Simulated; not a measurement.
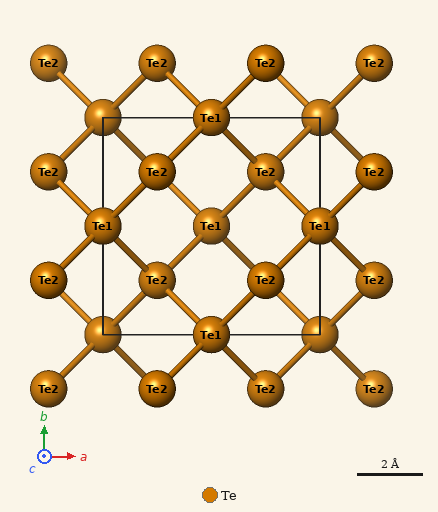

Starting structure of a crystal of Te (built on the diamond_227 type) (coarse preliminary run). The picture is a ball-and-stick view of the conventional cell (4 times the calculation's cell), seen along the c axis. Lengths and directions refer to the drawn axes.

Case: diamond type (Fd-3m, No. 227).

Theory: DFT PBE, scalar-relativistic, plane waves, PAW.

Input
```yaml
crystal:
  lattice:
    - [0.0, 3.3651726021, 3.3651726021]
    - [3.3651726021, 0.0, 3.3651726021]
    - [3.3651726021, 3.3651726021, 0.0]
  atoms:
    - { symbol: Te, position: [0.5, 0.5, 0.5] }
    - { symbol: Te, position: [0.75, 0.75, 0.75] }
basis:
  ecutwfc: 420
kpoints:
  mp_grid: { grid: [4, 4, 4] }
hamiltonian:
  xc: pbe
scf:
  occupations: { method: gaussian, width: 0.1 }
  lower_state_search: "off"
output:
  forces: true
  stress: true
  eigenvalues: true
relax:
  adjacent_minimum: "off"
  f_tol: 0.04
  max_steps: 70
  cell: { stress_tol: 0.4 }
```

What does the optimiser find from here?

Answer. The atoms keep their places relative to the cell (all moves are under 0.005 Å). The volume changes by +22.3 %, with a = b = c 6.730 → 7.197 Å (+6.9 %). Among the contacts that change: Te1–Te2 2.914 → 3.116 Å. The space group stays Fd-3m (No. 227). After 3 accepted moves (4 points after the start) the energy has fallen by 0.375 eV per cell of the calculation. All forces vanish by symmetry, so only the cell relaxes. The pressure goes from 8.34 to 0.00 GPa. At 1 point the geometry stayed and the basis and grid were re-selected for the new cell (energy shift of 1.8 meV per cell of the calculation at most each time).

Final geometry:

```
Te
1.0
     0.00000    3.59844    3.59844
     3.59844    0.00000    3.59844
     3.59844    3.59844    0.00000
Te
2
Cartesian
  3.5984 3.5984 3.5984
  5.3977 5.3977 5.3977
```

The end point in the same view:

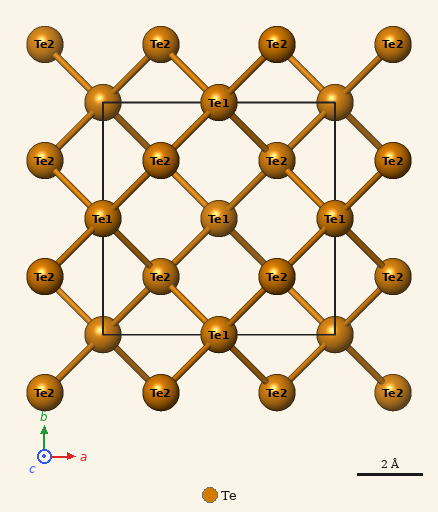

The PBE cell relaxation behind this (2 atoms in its input) took 5.1 s of wall time on one thread (processor not recorded). The program was a development build.
